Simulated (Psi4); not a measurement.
## CAlClFNO: single-point calculation (part 1 of 2)

CAlClFNO, multiplicity 3, SMILES O=C=[N][Al]([F])[Cl], computed with CCSD/cc-pVDZ, UHF (Psi4 1.11).

The geometry is that of the parent species in another charge or spin state. The geometry comes from this level: PBE0-D4/def2-TZVP.

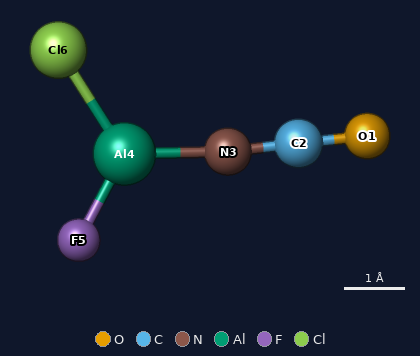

The input geometry (ball-and-stick view, seen on its broad side; atoms are numbered from 1 in the order of the input). Sticks mark near contacts. Bond lengths as drawn: Al–Cl 2.06 Å, Al–F 1.63 Å, Al–N 1.74 Å, C–N 1.20 Å and C–O 1.16 Å.

### Input (calc.py)
```python
import psi4

psi4.set_memory('2200 MB')
psi4.set_num_threads(1)
psi4.core.set_output_file('output.dat', False)

with open('calclfno.xyz') as f:
    atoms = ''.join(f.readlines()[2:])
geom = psi4.geometry('0 3\n' + atoms + 'symmetry c1\nno_reorient\nno_com')

psi4.set_options({
    'reference': 'uhf',
    'puream': True,
    'e_convergence': 1e-09,
    'd_convergence': 1e-08,
    'scf_type': 'pk',
    'num_frozen_docc': 14,
    'maxiter': 100,
})

result = psi4.energy("ccsd/cc-pVDZ")
print(f'ccsd/cc-pVDZ energy: {result:.10f} Eh')
```

### File calclfno.xyz
```
6
CAlClFNO
O     -1.726000    -0.301300     2.353900
C     -1.034500    -0.244700     1.421600
N     -0.321400    -0.196300     0.461800
Al     0.694800     0.033100    -0.933400
F      1.379200    -1.268200    -1.642400
Cl     1.050000     1.913400    -1.707800
```

Run as:
```bash
python calc.py
```

### What the program printed
```
=> Loading Basis Set <=

    Name: CC-PVDZ
    Role: ORBITAL
    Keyword: BASIS

         ---------------------------------------------------------
                                   SCF
                              UHF Reference
                        1 Threads,   2098 MiB Core
         ---------------------------------------------------------

  ==> Geometry <==

    Molecular point group: c1
    Full point group: C1

    Geometry (in Angstrom), charge = 0, multiplicity = 3:

       Center              X                  Y                   Z               Mass
    ------------   -----------------  -----------------  -----------------  -----------------
         O           -1.726000000000    -0.301300000000     2.353900000000    15.994914619570
         C           -1.034500000000    -0.244700000000     1.421600000000    12.000000000000
         N           -0.321400000000    -0.196300000000     0.461800000000    14.003074004430
         AL           0.694800000000     0.033100000000    -0.933400000000    26.981538530000
         F            1.379200000000    -1.268200000000    -1.642400000000    18.998403162730
         CL           1.050000000000     1.913400000000    -1.707800000000    34.968852682000

  Running in c1 symmetry.

  Rotational constants: A =      0.13168  B =      0.03545  C =      0.02793 [cm^-1]
  Rotational constants: A =   3947.61145  B =   1062.69878  C =    837.29787 [MHz]
  Nuclear repulsion =  298.716656571062970

  Charge       = 0
  Multiplicity = 3
  Electrons    = 60
  Nalpha       = 31
  Nbeta        = 29

  ==> Algorithm <==

  SCF Algorithm Type is PK.
  DIIS enabled.
  MOM disabled.
  Fractional occupation disabled.
  Guess Type is SAD.
  Energy threshold   = 1.00e-09
  Density threshold  = 1.00e-08
  Integral threshold = 1.00e-12

  ==> Primary Basis <==

  Basis Set: CC-PVDZ
    Blend: CC-PVDZ
    Number of shells: 40
    Number of basis functions: 92
    Number of Cartesian functions: 98
    Spherical Harmonics?: true
    Max angular momentum: 2

  ==> Integral Setup <==

  Using in-core PK algorithm.
   Calculation information:
      Number of atoms:                   6
      Number of AO shells:              40
      Number of primitives:            188
      Number of atomic orbitals:        98
      Number of basis functions:        92

      Integral cutoff                 1.00e-12
      Number of threads:                 1

  Performing in-core PK
  Using 18305562 doubles for integral storage.
  We computed 269478 shell quartets total.
  Whereas there are 336610 unique shell quartets.

  ==> DiskJK: Disk-Based J/K Matrices <==

    J tasked:                  Yes
    K tasked:                  Yes
    wK tasked:                  No
    Memory [MiB]:             1573
    Schwarz Cutoff:          1E-12

  Minimum eigenvalue in the overlap matrix is 4.1974409767E-03.
  Reciprocal condition number of the overlap matrix is 1.0689153089E-03.
    Using symmetric orthogonalization.

  ==> Pre-Iterations <==

  SCF Guess: Superposition of Atomic Densities via on-the-fly atomic UHF (no occupation information).

   -------------------------
    Irrep   Nso     Nmo
   -------------------------
     A         92      92
   -------------------------
    Total      92      92
   -------------------------

  ==> Iterations <==

                        Total Energy        Delta E     RMS |[F,P]|

   @UHF iter SAD:  -966.91584541337352   -9.66916e+02   0.00000e+00
   @UHF iter   1:  -967.82504853623993   -9.09203e-01   6.05307e-03 DIIS/ADIIS
   @UHF iter   2:  -967.91126646644159   -8.62179e-02   4.72930e-03 DIIS/ADIIS
   @UHF iter   3:  -967.98446587755677   -7.31994e-02   7.72932e-04 DIIS/ADIIS
   @UHF iter   4:  -968.00324011296118   -1.87742e-02   7.79579e-04 DIIS/ADIIS
   @UHF iter   5:  -968.01213348463534   -8.89337e-03   6.67528e-04 DIIS/ADIIS
   @UHF iter   6:  -968.02986863551473   -1.77352e-02   3.34223e-04 DIIS/ADIIS
   @UHF iter   7:  -968.03268536317569   -2.81673e-03   3.19775e-04 DIIS/ADIIS
   @UHF iter   8:  -968.03477872509075   -2.09336e-03   1.74284e-04 DIIS/ADIIS
   @UHF iter   9:  -968.03594989374596   -1.17117e-03   1.11651e-04 DIIS/ADIIS
   @UHF iter  10:  -968.03667561824307   -7.25724e-04   7.47847e-05 DIIS
   @UHF iter  11:  -968.03686132137932   -1.85703e-04   6.42565e-05 DIIS
   @UHF iter  12:  -968.03699477927375   -1.33458e-04   2.68335e-05 DIIS
   @UHF iter  13:  -968.03700519526228   -1.04160e-05   1.35695e-05 DIIS
   @UHF iter  14:  -968.03700883114414   -3.63588e-06   1.13106e-05 DIIS
   @UHF iter  15:  -968.03701067077156   -1.83963e-06   5.04746e-06 DIIS
   @UHF iter  16:  -968.03701139494183   -7.24170e-07   1.71144e-06 DIIS
   @UHF iter  17:  -968.03701146921242   -7.42706e-08   1.01119e-06 DIIS
   @UHF iter  18:  -968.03701149715027   -2.79379e-08   6.94638e-07 DIIS
   @UHF iter  19:  -968.03701151897724   -2.18270e-08   3.97617e-07 DIIS
   @UHF iter  20:  -968.03701152646295   -7.48571e-09   2.09526e-07 DIIS
   @UHF iter  21:  -968.03701152870917   -2.24622e-09   1.03751e-07 DIIS
   @UHF iter  22:  -968.03701152910321   -3.94039e-10   5.79911e-08 DIIS
   @UHF iter  23:  -968.03701152920621   -1.03000e-10   4.08316e-08 DIIS
   @UHF iter  24:  -968.03701152929830   -9.20863e-11   3.15250e-08 DIIS
   @UHF iter  25:  -968.03701152939118   -9.28821e-11   2.47675e-08 DIIS
   @UHF iter  26:  -968.03701152947576   -8.45830e-11   1.68025e-08 DIIS
   @UHF iter  27:  -968.03701152951305   -3.72893e-11   1.16839e-08 DIIS
   @UHF iter  28:  -968.03701152952863   -1.55751e-11   8.35487e-09 DIIS
  Energy and wave function converged.

  ==> Post-Iterations <==

   @Spin Contamination Metric:   1.337511451E-01
   @S^2 Expected:                2.000000000E+00
   @S^2 Observed:                2.133751145E+00
   @S   Expected:                1.000000000E+00
   @S   Observed:                1.000000000E+00

    Orbital Energies [Eh]
    ---------------------

    Alpha Occupied:

       1A   -104.825118     2A    -58.552134     3A    -26.264914
       4A    -20.711140     5A    -15.701567     6A    -11.380329
       7A    -10.554023     8A     -8.020682     9A     -8.019121
      10A     -8.018738    11A     -4.966790    12A     -3.285211
      13A     -3.282838    14A     -3.282344    15A     -1.563385
      16A     -1.552562    17A     -1.345393    18A     -1.090212
      19A     -0.865007    20A     -0.797532    21A     -0.759686
      22A     -0.753343    23A     -0.672602    24A     -0.635931
      25A     -0.635486    26A     -0.613567    27A     -0.578018
      28A     -0.539428    29A     -0.481624    30A     -0.474696
      31A     -0.180951

    Alpha Virtual:

      32A      0.068558    33A      0.111841    34A      0.151896
      35A      0.167114    36A      0.190736    37A      0.296376
      38A      0.305172    39A      0.314444    40A      0.394102
      41A      0.429995    42A      0.438683    43A      0.466807
      44A      0.496337    45A      0.524123    46A      0.590642
      47A      0.615319    48A      0.662994    49A      0.722667
      50A      0.797306    51A      0.833001    52A      0.895042
      53A      0.920588    54A      0.985047    55A      0.993681
      56A      1.000870    57A      1.008583    58A      1.074685
      59A      1.100408    60A      1.109259    61A      1.195618
      62A      1.236546    63A      1.241331    64A      1.308692
      65A      1.312095    66A      1.377253    67A      1.477692
      68A      1.533068    69A      1.541241    70A      1.581438
      71A      1.611952    72A      1.654161    73A      1.738358
      74A      1.768935    75A      2.030861    76A      2.035916
      77A      2.210907    78A      2.498397    79A      2.502503
      80A      2.701130    81A      2.868688    82A      2.869058
      83A      3.008922    84A      3.222543    85A      3.593548
      86A      3.616574    87A      3.818328    88A      4.011168
      89A      4.020908    90A      4.030600    91A      4.079232
      92A      4.117357

    Beta Occupied:

       1A   -104.824907     2A    -58.550580     3A    -26.263804
       4A    -20.677043     5A    -15.684003     6A    -11.374523
       7A    -10.553793     8A     -8.021144     9A     -8.018417
      10A     -8.017918    11A     -4.964563    12A     -3.282020
      13A     -3.281351    14A     -3.276483    15A     -1.549881
      16A     -1.478152    17A     -1.262347    18A     -1.088435
      19A     -0.811870    20A     -0.756657    21A     -0.670725
      22A     -0.670708    23A     -0.627853    24A     -0.624583
      25A     -0.583375    26A     -0.539752    27A     -0.519512
      28A     -0.474232    29A     -0.473934

    Beta Virtual:

      30A     -0.067083    31A      0.100351    32A      0.102621
      33A      0.172377    34A      0.179369    35A      0.220979
      36A      0.261883    37A      0.317465    38A      0.327101
      39A      0.349609    40A      0.401738    41A      0.456053
      42A      0.468434    43A      0.488790    44A      0.526720
      45A      0.535706    46A      0.585158    47A      0.648741
      48A      0.678637    49A      0.740033    50A      0.800393
      51A      0.839424    52A      0.909223    53A      0.930480
      54A      0.988649    55A      1.004462    56A      1.017455
      57A      1.044915    58A      1.090831    59A      1.116514
      60A      1.125415    61A      1.231929    62A      1.256861
      63A      1.269810    64A      1.332205    65A      1.376477
      66A      1.402613    67A      1.486043    68A      1.568638
      69A      1.577702    70A      1.603959    71A      1.618498
      72A      1.660460    73A      1.752243    74A      1.784167
      75A      2.095105    76A      2.097648    77A      2.235495
      78A      2.527082    79A      2.552171    80A      2.704094
      81A      2.957277    82A      2.957314    83A      3.035426
      84A      3.238774    85A      3.645081    86A      3.645925
      87A      3.849035    88A      4.013735    89A      4.023863
      90A      4.032919    91A      4.079756    92A      4.118142

    Final Occupation by Irrep:
              A
    DOCC [    29 ]
    SOCC [     2 ]
    NA   [    31 ]
    NB   [    29 ]

  @UHF Final Energy:  -968.03701152952863

   => Energetics <=

    Nuclear Repulsion Energy =            298.7166565710629698
    One-Electron Energy =               -1934.1804020679246605
    Two-Electron Energy =                 667.4267339673331207
    Total Energy =                       -968.0370115295286269

  UHF NO Occupations:
  HONO-2 :   29  A 1.9428118
  HONO-1 :   30  A 1.0000000
  HONO-0 :   31  A 1.0000000
  LUNO+0 :   32  A 0.0571882
  LUNO+1 :   33  A 0.0076811
  LUNO+2 :   34  A 0.0011645
  LUNO+3 :   35  A 0.0009495

Computation Completed

Properties will be evaluated at   0.000000,   0.000000,   0.000000 [a0]

Properties computed using the SCF density matrix

 Multipole Moments:

 ------------------------------------------------------------------------------------
     Multipole            Electronic (a.u.)      Nuclear  (a.u.)        Total (a.u.)
 ------------------------------------------------------------------------------------

 L = 1.  Multiply by 2.5417464519 to convert [e a0] to [Debye]
 Dipole X            :        -32.8135653           32.1827918           -0.6307735
 Dipole Y            :        -30.7961326           30.7866621           -0.0094704
 Dipole Z            :         48.7582457          -47.9140059            0.8442398
 Magnitude           :                                                    1.0539003

 ------------------------------------------------------------------------------------

	total time  =         14 seconds =       0.23 minutes
 MINTS: Wrapper to libmints.
```

The Psi4 run behind this (6 atoms in its input) needed 3.6 min on one thread of Intel Xeon Platinum 8488C (Sapphire Rapids). The host was shared with other jobs, which can slow a run.
